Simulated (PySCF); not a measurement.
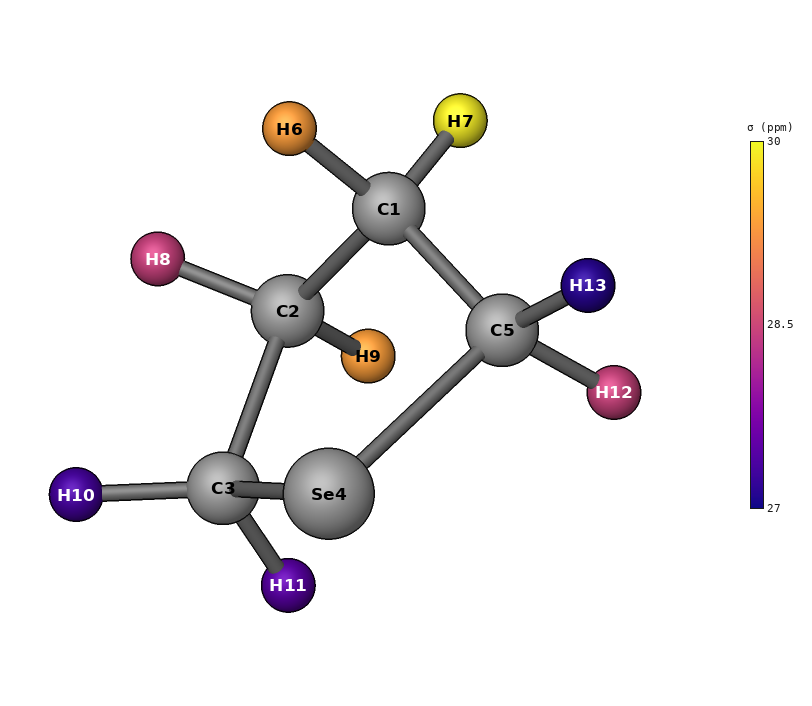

Atoms are coloured by their isotropic NMR shieldings (H only, the others grey). Geometry: a frame of a GFN2-xTB molecular-dynamics simulation, not a minimum. Properties computed with GIAO PBE0/pcSseg-1 NMR shielding, non-relativistic, gas phase (PySCF 2.14.0).

Q: Which H atom is the most shielded (lowest chemical shift)?

A: H7 (29.91 ppm).

Q: Which H atom is the least shielded (highest chemical shift)?

A: H13 (27.13 ppm).

Q: How wide is the range of H shifts?

A: 2.78 ppm.

Give the isotropic NMR shieldings of the H atoms atom by atom.

```json
{"atom": "H6", "σ (ppm)": "29.31"}
{"atom": "H7", "σ (ppm)": "29.91"}
{"atom": "H8", "σ (ppm)": "28.44"}
{"atom": "H9", "σ (ppm)": "29.33"}
{"atom": "H10", "σ (ppm)": "27.34"}
{"atom": "H11", "σ (ppm)": "27.47"}
{"atom": "H12", "σ (ppm)": "28.46"}
{"atom": "H13", "σ (ppm)": "27.13"}
```

Timing: the PBE0/pcSseg-1 NMR shielding run behind this (13 atoms in its input) took 44 s of wall time on one thread (processor not recorded).
